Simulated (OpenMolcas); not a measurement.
# Run report: CH₃FS, single-point calculation (part 1 of 3)

- system: CH₃FS
- method: RI-MP2/ANO-L-VDZP, RHF (OpenMolcas 26.06)

The geometry comes from this level: GFN2-xTB.

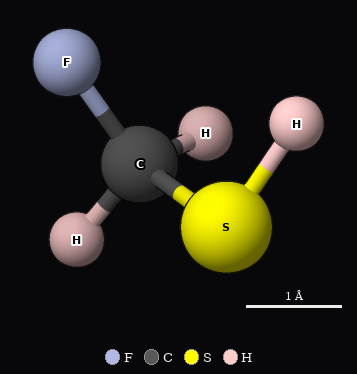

The structure (ball-and-stick view, seen at a tilt). Bond lengths as drawn: C–F 1.36 Å, C–H 1.09 Å, C–S 1.82 Å and H–S 1.33 Å.

Key numbers:

- outcome: converged
- total energy: −537.105903 hartree
- SCF energy: −536.636401 hartree
- MP2 energy: −537.105903 hartree
- correlation energy: −0.469502 hartree
- basis functions: 61
- HOMO of the SCF reference: −10.49 eV
- LUMO of the SCF reference: 2.41 eV
- hardware: 1 thread of Arm Neoverse V2, 24 GiB of memory available, shared host
- wall time: 3.3 s
- peak memory: 0.23 GiB

Settings chosen away from the usual ones: thr set to [1e-05, 0.01, 0.01, 0.1] (from default); iter set to 75 (from default). These settings are looser than, or depart from, a standard set-up, so the numbers are not reference values for this system.

The input:
```
&GATEWAY
COORD
6
angstrom
F        0.660330       0.135400      -1.309560
C       -0.026920      -0.408200      -0.271110
S       -0.806520       0.866730       0.767160
H        0.674290      -1.000380       0.321980
H       -0.832700      -1.023660      -0.676800
H        0.331510       1.430100       1.168340
BASIS=ANO-L-VDZP
GROUP=NoSym
RICD
ACD
&SEWARD
&SCF
THRESHOLDS=1e-05 0.01 0.01 0.1
ITERATIONS=75
PRORBITALS=1
&MBPT2
FROZEN=7
```

Launch command:
```bash
export MOLCAS_MEM=1860
pymolcas run.inp > run.log
```

Log:
```
--- Start Module: gateway ---

                                              &GATEWAY

                       available to each process: 1.9 GB of memory, 1 thread

++    Symmetry information:
      ---------------------

                    Character Table for C1

                             E
                    a        1  x, y, xy, Rz, z, xz, Ry, yz, Rx, I
--

++    Basis set information:
      ----------------------

      Basis set label: F.ANO-L...3S2P1D.

      Electronic valence basis set:
      ------------------
      Associated Effective Charge   9.000000 au
      Associated Actual Charge      9.000000 au
      Nuclear Model: Point charge

      Shell  nPrim  nBasis  Cartesian Spherical Contaminant
         s      14       3        X
         p       9       2        X
         d       4       1                 X

      Basis set label: C.ANO-L...3S2P1D.

      Electronic valence basis set:
      ------------------
      Associated Effective Charge   6.000000 au
      Associated Actual Charge      6.000000 au
      Nuclear Model: Point charge

      Shell  nPrim  nBasis  Cartesian Spherical Contaminant
         s      14       3        X
         p       9       2        X
         d       4       1                 X

      Basis set label: S.ANO-L...4S3P1D.

      Electronic valence basis set:
      ------------------
      Associated Effective Charge  16.000000 au
      Associated Actual Charge     16.000000 au
      Nuclear Model: Point charge

      Shell  nPrim  nBasis  Cartesian Spherical Contaminant
         s      17       4        X
         p      12       3        X
         d       5       1                 X

      Basis set label: H.ANO-L...2S1P.

      Electronic valence basis set:
      ------------------
      Associated Effective Charge   1.000000 au
      Associated Actual Charge      1.000000 au
      Nuclear Model: Point charge

      Shell  nPrim  nBasis  Cartesian Spherical Contaminant
         s       8       2        X
         p       4       1        X
--

++    Molecular structure info:
      -------------------------

                    ************************************************
                    **** Cartesian Coordinates / bohr, angstrom ****
                    ************************************************

     Center  Label                x              y              z                     x              y              z
        1      F1               1.247843       0.255869      -2.474710              0.660330       0.135400      -1.309560
        2      C2              -0.050871      -0.771386      -0.512324             -0.026920      -0.408200      -0.271110
        3      S3              -1.524102       1.637882       1.449722             -0.806520       0.866730       0.767160
        4      H4               1.274223      -1.890444       0.608454              0.674290      -1.000380       0.321980
        5      H5              -1.573575      -1.934437      -1.278967             -0.832700      -1.023660      -0.676800
        6      H6               0.626463       2.702497       2.207843              0.331510       1.430100       1.168340

                    ***************************************
                    *    InterNuclear Distances / bohr    *
                    ***************************************

               1 F1            2 C2            3 S3            4 H4            5 H5            6 H6
    1 F1       0.000000
    2 C2       2.567659        0.000000
    3 S3       4.999481        3.438693        0.000000
    4 H4       3.756761        2.065021        4.581206        0.000000
    5 H5       3.766648        2.063748        4.495515        3.416760        0.000000
    6 H6       5.319624        4.463850        2.516561        4.906399        6.204770        0.000000

                    *******************************************
                    *    InterNuclear Distances / angstrom    *
                    *******************************************

               1 F1            2 C2            3 S3            4 H4            5 H5            6 H6
    1 F1       0.000000
    2 C2       1.358746        0.000000
    3 S3       2.645611        1.819678        0.000000
    4 H4       1.987992        1.092762        2.424270        0.000000
    5 H5       1.993224        1.092088        2.378924        1.808071        0.000000
    6 H6       2.815024        2.362167        1.331707        2.596354        3.283423        0.000000

                    **************************************
                    *    Valence Bond Angles / degree    *
                    **************************************
                          Atom centers                 Phi
                      1 F1       2 C2       4 H4       107.88
                      1 F1       2 C2       5 H5       108.35
                      4 H4       2 C2       5 H5       111.70
--

            Nuclear Potential Energy            105.45250833 au

--- Stop Module: gateway /rc=_RC_ALL_IS_WELL_ ---

--- Start Module: seward ---

                                              &SEWARD

                       available to each process: 1.9 GB of memory, 1 thread

               SEWARD will generate:
                  Multipole Moment integrals up to order  2
                  Kinetic Energy integrals
                  Nuclear Attraction integrals (point charge)
                  One-Electron Hamiltonian integrals
                  Velocity integrals
                  Orbital angular momentum around ( -0.3834   0.7098  -0.0798 )
                  Velocity quadrupole around ( -0.3834   0.7098  -0.0798 )
                  RI decomposed two-electron repulsion integrals stored Cholesky style
                   - aCD auxiliary basis
                   - CD Threshold:   1.00E-04

                   Integrals are discarded if absolute value <: 1.00E-14
                   Integral cutoff threshold is set to       <: 1.00E-16

            Nuclear Potential Energy            105.45250833 au

      Basis set specifications :
      Symmetry species         a
      Basis functions           61

--- Stop Module: seward /rc=_RC_ALL_IS_WELL_ ---
--- Module seward spent 1 second ---

--- Start Module: scf ---

                                                &SCF

                       available to each process: 1.9 GB of memory, 1 thread

++    Input section:
      --------------

      Header of the integral files:

      Cartesian coordinates in angstrom:
      -----------------------------------------------------
      No.  Label        X            Y            Z
      -----------------------------------------------------
       1   F1         0.66033000   0.13540000  -1.30956000
       2   C2        -0.02692000  -0.40820000  -0.27111000
       3   S3        -0.80652000   0.86673000   0.76716000
       4   H4         0.67429000  -1.00038000   0.32198000
       5   H5        -0.83270000  -1.02366000  -0.67680000
       6   H6         0.33151000   1.43010000   1.16834000
      -----------------------------------------------------
      Nuclear repulsion energy =  105.45250833
--

++    Orbital specifications:
      -----------------------

      Symmetry species               1
                                     a
      Frozen orbitals                0
      Occupied orbitals             17
      Secondary orbitals            44
      Deleted orbitals               0
      Total number of orbitals      61
      Number of basis functions     61
--

      Molecular charge                           0.000

++    Optimization specifications:
      ----------------------------

      SCF Algorithm: LK-RI/DF
      LK screening threshold:                     4.50E-02
      Local-Exchange (LK) algorithm.
       - the density matrix is decomposed
      The actual AO density is used
      Number of density matrices in core                 5
      Maximum number of NDDO SCF iterations             75
      Maximum number of HF SCF iterations               75
      Threshold for SCF energy change             1.00E-05
      Threshold for density matrix                1.00E-02
      Threshold for Fock matrix                   1.00E-02
      Threshold for linear dependence             1.00E-09
      Threshold at which DIIS is turned on        1.50E-01
      Maximum depth in the DIIS procedure                5
      Maximum depth in the BFGS Hessian update          30
      Threshold at which QNR/C2DIIS is turned on  7.50E-02
      Threshold for Norm(delta) (QNR/C2DIIS)      1.00E-01
      All orbitals punched on: SCFORB
--

      Input vectors read from INPORB
      Orbital file label: *Guess orbitals

++ Convergence information
                                   SCF        iterations: Energy and convergence statistics

Iter     Tot. SCF        One-elec.       Two-elec.     Energy      Max Dij or  Max Fij      DNorm      TNorm      AccCon     Time
         Energy          Energy          Energy        Change      Delta Norm                                                in Sec.
   1  -536.148207409  -947.626784576   306.026068842   0.00E+00    2.96E-01*   1.11E-01*    8.26E+00   1.19E+02   None         0.
   2  -536.529120507  -952.222633838   310.241005005  -3.81E-01*   1.10E-01*   6.82E-02*    8.14E+00   1.20E+02   EDIIS        0.
   3  -536.599342308  -951.934446467   309.882595833  -7.02E-02*   2.85E-02*   3.26E-02*    8.13E+00   1.20E+02   c2DIIS       0.
   4  -536.635734251  -951.572406677   309.484164101  -3.64E-02*   1.59E-02    3.30E-03     8.15E+00   1.20E+02   QNRc2DIIS    0.
   5  -536.636289029  -951.749565239   309.660767884  -5.55E-04*   9.48E-03    2.11E-03     8.15E+00   1.20E+02   QNRc2DIIS    0.
   6  -536.636396252  -951.685445530   309.596540953  -1.07E-04*   1.30E-03    4.98E-04     8.15E+00   1.20E+02   QNRc2DIIS    0.
   7  -536.636400832  -951.677913175   309.589004018  -4.58E-06    5.32E-04    1.47E-04     8.15E+00   1.20E+02   QNRc2DIIS    0.

       Convergence after   7 Iterations
--

 *****************************************************************************************************************************
 *                                             SCF/KS-DFT Program, Final results                                             *
 *                                                       Final Results                                                       *
 *****************************************************************************************************************************

::    Total SCF energy                               -536.6364008318
      One-electron energy                            -951.6779131750
      Two-electron energy                             309.5890040180
      Nuclear repulsion energy                        105.4525083252
      Kinetic energy (interpolated)                   536.8632297516
      Virial theorem                                    0.9995774922
      Total spin, S(S+1)                                0.0000000000
      Total spin, S                                     0.0000000000
      Max non-diagonal density matrix element           0.0004483131
      Max non-diagonal Fock matrix element              0.0000450104

      All orbitals with orbital energies smaller than  E(LUMO)+0.5 are printed

++    Molecular orbitals:
      -------------------

      Title: SCF orbitals

      Molecular orbitals for symmetry species 1: a

          Orbital            1         2         3         4         5         6         7         8         9        10
          Energy          -91.9677  -26.2883  -11.3603   -8.9737   -6.6557   -6.6543   -6.6516   -1.6244   -1.0517   -0.8962
          Occ. No.          2.0000    2.0000    2.0000    2.0000    2.0000    2.0000    2.0000    2.0000    2.0000    2.0000
```
